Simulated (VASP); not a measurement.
# ZrB2: structure and properties in VASP, part 3 of 5

Aim: relax ZrB2, then compute properties on the relaxed cell. The start is a cell from a database of measured crystal structures.

VASP 6.6.1, plane waves and PAW; the level of theory is named at each step.

So far. Step 5 (Bands along the symmetry lines (PBEsol)): Of the bands kept, 2 cross the Fermi level on this path. The relaxed cell has a = 3.156, c = 3.509 Å (conventional setting).

### 6. Density of states (PBEsol)

Level of this step: PBEsol; plane waves and PAW (Zr_sv, B) (VASP).

A density of states needs more k-points than a total energy; ISMEAR = -5 takes tetrahedra, and LORBIT projects the states on the PAW spheres. The mesh is finer than in the run before.

File INCAR:

```
SYSTEM = ZrB2
PREC = Accurate
ENCUT = 420
EDIFF = 1E-06
NELM = 100
ISMEAR = -5
SIGMA = 0.05
LREAL = .FALSE.
ALGO = Normal
GGA = PS
NBANDS = 22
LASPH = .TRUE.
LORBIT = 11
LWAVE = .FALSE.
LCHARG = .FALSE.
KPAR = 2
NEDOS = 2001
```

File POSCAR:

```
ZrB2
1.0
    3.1560508710      0.0000000000      0.0000000000
   -1.5780254355      2.7332202300      0.0000000000
    0.0000000000      0.0000000000      3.5085785145
Zr B
1 2
Direct
    0.0000000000      0.0000000000      0.0000000000
    0.3333333333      0.6666666667      0.5000000000
    0.6666666667      0.3333333333      0.5000000000
```

File KPOINTS:

```
Automatic mesh
0
Gamma
12 12 9
0 0 0
```

Potentials, in the order of the species: Zr_sv and B (PBE family, release 64).

The run is started by

```sh
$ mpirun -np 2 vasp_std
```

Log:

```text
[... set-up lines as in an earlier step ...]
 entering main loop
       N       E                     dE             d eps       ncg     rms          rms(c)
DAV:   1     0.856791889026E+02    0.85679E+02   -0.80234E+03  4180   0.691E+02
DAV:   2    -0.256047854445E+02   -0.11128E+03   -0.10679E+03  5022   0.216E+02
DAV:   3    -0.289305470905E+02   -0.33258E+01   -0.32872E+01  5692   0.313E+01
DAV:   4    -0.289692822201E+02   -0.38735E-01   -0.38723E-01  4794   0.304E+00
DAV:   5    -0.289699995896E+02   -0.71737E-03   -0.71765E-03  5388   0.293E-01    0.230E+01
DAV:   6    -0.264724510794E+02    0.24975E+01   -0.32120E+00  4820   0.114E+01    0.937E+00
DAV:   7    -0.264061165771E+02    0.66335E-01   -0.32151E-01  5444   0.318E+00    0.352E+00
DAV:   8    -0.264050147338E+02    0.11018E-02   -0.58860E-02  4864   0.162E+00    0.257E-01
DAV:   9    -0.264018932459E+02    0.31215E-02   -0.47789E-03  4774   0.484E-01    0.957E-02
DAV:  10    -0.264019305400E+02   -0.37294E-04   -0.32797E-04  4838   0.133E-01    0.397E-02
DAV:  11    -0.264018842838E+02    0.46256E-04   -0.30770E-05  4976   0.411E-02    0.768E-03
DAV:  12    -0.264018814263E+02    0.28575E-05   -0.29584E-06  4990   0.107E-02    0.229E-03
DAV:  13    -0.264018824224E+02   -0.99604E-06   -0.12053E-07  2648   0.280E-03
   1 F= -.26401882E+02 E0= -.26401882E+02  d E =0.000000E+00
 -----------------------------------------------------------------------------
|                                                                             |
|           W    W    AA    RRRRR   N    N  II  N    N   GGGG   !!!           |
|           W    W   A  A   R    R  NN   N  II  NN   N  G    G  !!!           |
|           W    W  A    A  R    R  N N  N  II  N N  N  G       !!!           |
|           W WW W  AAAAAA  RRRRR   N  N N  II  N  N N  G  GGG   !            |
|           WW  WW  A    A  R   R   N   NN  II  N   NN  G    G                |
|           W    W  A    A  R    R  N    N  II  N    N   GGGG   !!!           |
|                                                                             |
|     Tetrahedron method does not include variations of the Fermi             |
|     occupations, so forces and stress will be inaccurate. We suggest        |
|     using a different smearing scheme ISMEAR = 1 or 2 for metals in         |
|     relaxations.                                                            |
|                                                                             |
 -----------------------------------------------------------------------------
```

Run time: 16 s. Hardware: 2 MPI ranks of AMD EPYC 9R45, shared host; peak memory 0.29 GiB; 30 s of CPU time.

From OUTCAR (step 6):

```text
   k-points           NKPTS =     95   k-points in BZ     NKDIM =     95   number of bands    NBANDS=     22

   NELECT =      18.0000    total number of electrons

 E-fermi :  10.7779

 k-point     1 :       0.0000    0.0000    0.0000
  band No.  band energies     occupation
    ...
      5      -2.1667      2.00000
      6       7.9311      2.00000
      7       7.9311      2.00000
      8       7.9547      2.00000
      9       8.3083      2.00000
     10      14.0692      0.00000
     11      14.0692      0.00000
     12      14.9027      0.00000
     13      14.9027      0.00000
     14      15.5840      0.00000
    ...

  Total        0.0307230      0.0307230     -0.0392819      0.0000000     -0.0000000      0.0000000
  in kB        1.6263877      1.6263877     -2.0794717      0.0000000     -0.0000000      0.0000000
  external PRESSURE =       0.3911012 kB  Pullay stress =       0.0000000 kB

 POSITION                                       TOTAL-FORCE (eV/Angst)
 -----------------------------------------------------------------------------------
      0.00000      0.00000      0.00000        -0.000000      0.000000      0.000000
     -0.00000      1.82215      1.75429         0.000000      0.000000      0.000000
      1.57803      0.91107      1.75429        -0.000000      0.000000      0.000000
 -----------------------------------------------------------------------------------
    total drift:                               -0.000000      0.000000      0.000000

  FREE ENERGIE OF THE ION-ELECTRON SYSTEM (eV)
  ---------------------------------------------------
  free  energy   TOTEN  =       -26.4018824224 eV

  energy  without entropy=      -26.4018824224  energy(sigma->0) =      -26.40188242

[... 6 parts as in an earlier step ...]

[... 10 further parts left out ...]
```

With tetrahedra the forces and stress of a metal are not exact derivatives of the energy.

This step gave:

- irreducible k-points: 95
- Fermi energy: 10.78 eV
- pressure: 0.03911 GPa
- DOS at the Fermi level: 0.2003 states/eV/cell

The density of states has structure finer than the step of the table below, so its rows give means over 1 eV, whole bins alone (the curve runs from -12.0 to 6.92 eV). Peaks (eV: height): total -3.5: 3.22, -2.5: 1.91, 4.4: 2.09, 6.4: 1.88; Zr d -3.5: 0.611, -2.5: 0.551, 4.4: 1.30, 6.4: 0.822; B p -4.8: 0.639, -3.5: 1.11, 6.1: 0.405; Zr p -10.9: 0.0433, -5.1: 0.0369, -3.5: 0.134, -2.5: 0.0861; B s -10.1: 0.438, -7.9: 0.227.

States under -12.0 eV and over 6.9 eV are left out. The density of states by energy, zero at the Fermi level; means over each step; values in states/eV/cell:

| energy (eV) | total | Zr d | B p | Zr p | B s | Zr s |
| --- | --- | --- | --- | --- | --- | --- |
| -11 | 0.589 | 0.0178 | 0.0262 | 0.0278 | 0.265 | 0.0198 |
| -10 | 0.843 | 0.0699 | 0.0726 | 0.0226 | 0.346 | 0.0137 |
| -9 | 0.326 | 0.0237 | 0.0429 | 0.00939 | 0.119 | 0.00620 |
| -8 | 0.592 | 0.0490 | 0.121 | 0.0159 | 0.172 | 0.00896 |
| -7 | 0.576 | 0.0546 | 0.145 | 0.0132 | 0.131 | 0.0114 |
| -6 | 0.717 | 0.0763 | 0.221 | 0.0141 | 0.0770 | 0.0351 |
| -5 | 1.13 | 0.144 | 0.444 | 0.0261 | 0.0428 | 0.0328 |
| -4 | 1.64 | 0.310 | 0.564 | 0.0492 | 0.0328 | 0.0291 |
| -3 | 1.76 | 0.409 | 0.556 | 0.0658 | 0.0113 | 0.00832 |
| -2 | 1.12 | 0.432 | 0.218 | 0.0244 | 0.00291 | 0.00343 |
| -1 | 0.387 | 0.189 | 0.0541 | 0.00200 | 5.0e-4 | 0.00115 |
| 0 | 0.267 | 0.134 | 0.0417 | 0.00100 | 5.4e-4 | 4.8e-4 |
| 1 | 0.895 | 0.438 | 0.148 | 0.00514 | 0.0108 | 0.00237 |
| 2 | 1.22 | 0.647 | 0.167 | 0.00710 | 0.0279 | 0.00640 |
| 3 | 1.35 | 0.800 | 0.152 | 0.00893 | 0.0342 | 0.00774 |
| 4 | 1.82 | 1.10 | 0.211 | 0.0145 | 0.0659 | 0.0139 |
| 5 | 1.56 | 0.957 | 0.170 | 0.0118 | 0.0840 | 0.0167 |
| 6 | 1.54 | 0.640 | 0.316 | 0.0155 | 0.118 | 0.0332 |

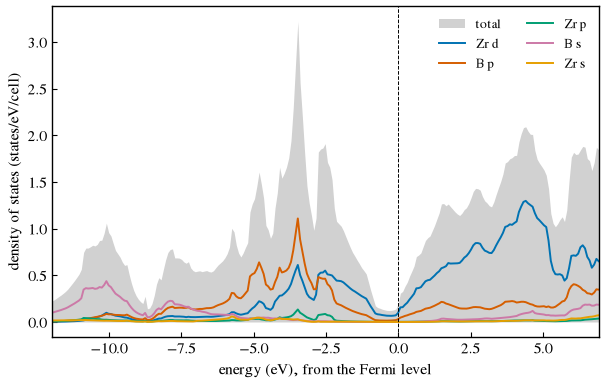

Density of states against energy.

The finer mesh and the other smearing move the Fermi level by -0.02 eV from the 8×8×6 run, a small shift, which tests the Fermi level alone. Of the states within 0.3 eV of the Fermi level, the largest shares in the PAW spheres are Zr d 50 % and B p 16 %. The rest lies in smaller channels or between the spheres.

(Continued in part 4 of 5.)

[Lines on the potential files, build, host, timing and source positions are cut from VASP's logs without a mark.]

[Logs are printed without paths, hosts, clocks, repeated set-up lines and the standing remarks that a program may print on its own settings, such as how far it seeks lower states.]

[Hosts, paths, dates, database ids (printed as entryN), source tags and the programs' standing remarks are cut or masked in the printed files.]

[A measured line is paired with the nearest computed mode of its activity, which favours agreement.]

[In band tables of VASP the shares of atoms and orbitals are scaled to a sum of 1 inside the atoms' spheres.]
